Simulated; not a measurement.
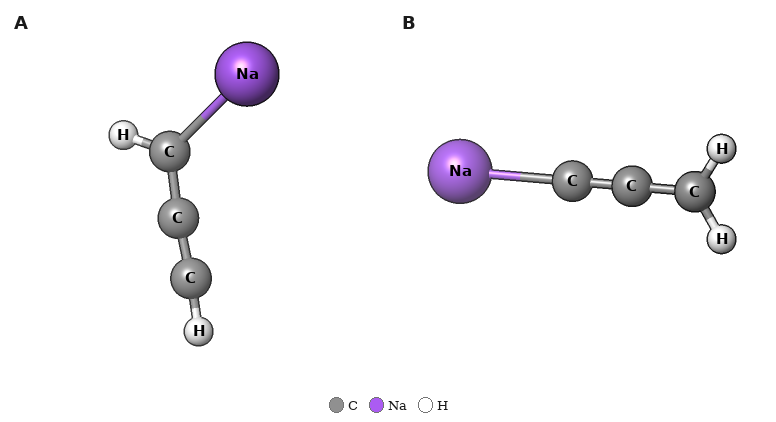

2 stationary structures of one formula. The species has charge +1 and is a spin singlet. Geometries: PBE0-D4/def2-TZVP. Electronic energies: ωB97M-V/def2-TZVPP, without zero-point energy. No frequency run is at hand to confirm each as a minimum.

Question: Which is lowest in energy, and by how much?

Answer: B is lowest; A lies 61.0 kJ/mol above it (Cs).

Run times: two timed runs behind this (wB97M-V/def2-TZVPP; inputs of 6 atoms) took 7.5 s of wall time each, on 2 threads of Arm Neoverse V1. The hosts were shared with other jobs. The program was a development build.
